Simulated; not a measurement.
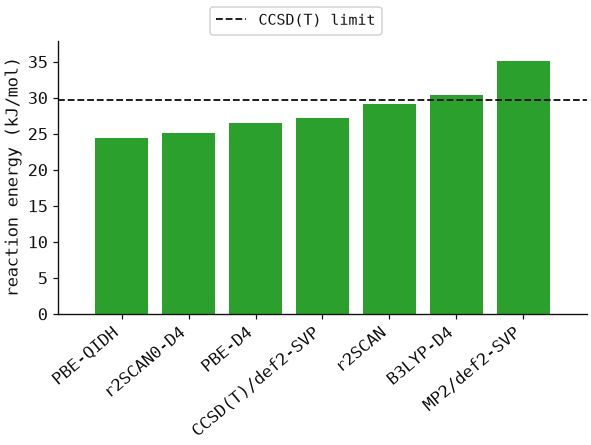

Electronic reaction energy of CH₆AlFGeO (C[O][GeH]([F])[AlH2]) + H₂ ([H][H]) → AlGeH₄F ([F][GeH2][AlH2]) + CH₄O (CO) (SMILES in brackets) at several levels (functionals in def2-TZVPP unless a basis is named), isolated molecules at PBE0-D4 triple-zeta geometries, minima by their frequencies, no zero-point or thermal terms. The line is frozen-core CCSD(T) at the basis limit (MP2 extrapolated from triple and quadruple zeta, plus CCSD(T) less MP2 in a smaller set). PBE-QIDH holds a correlation term that converges slowly with the basis, so part of the distance to the limit is basis error. No dispersion term is added to PBE-QIDH and r2SCAN. The distance of CCSD(T)/def2-SVP and MP2/def2-SVP to the limit includes basis error.

**What range do the values span, the line included?**

From 24.4 kJ/mol (PBE-QIDH) to 35.1 kJ/mol (MP2/def2-SVP).

**Give the values.**

| level | kJ/mol | less CCSD(T) limit |
| --- | --- | --- |
| PBE-QIDH | 24.4 | −5.4 |
| r2SCAN0-D4 | 25.1 | −4.6 |
| PBE-D4 | 26.5 | −3.3 |
| CCSD(T)/def2-SVP | 27.2 | −2.5 |
| r2SCAN | 29.1 | −0.7 |
| B3LYP-D4 | 30.4 | 0.6 |
| MP2/def2-SVP | 35.1 | 5.4 |
| CCSD(T) limit | 29.7 | 0.0 |

Caveats: no scalar relativity up to krypton; outer-core shells are correlated without core-valence functions, which makes the correlated values less sure; one conformer of each flexible molecule.
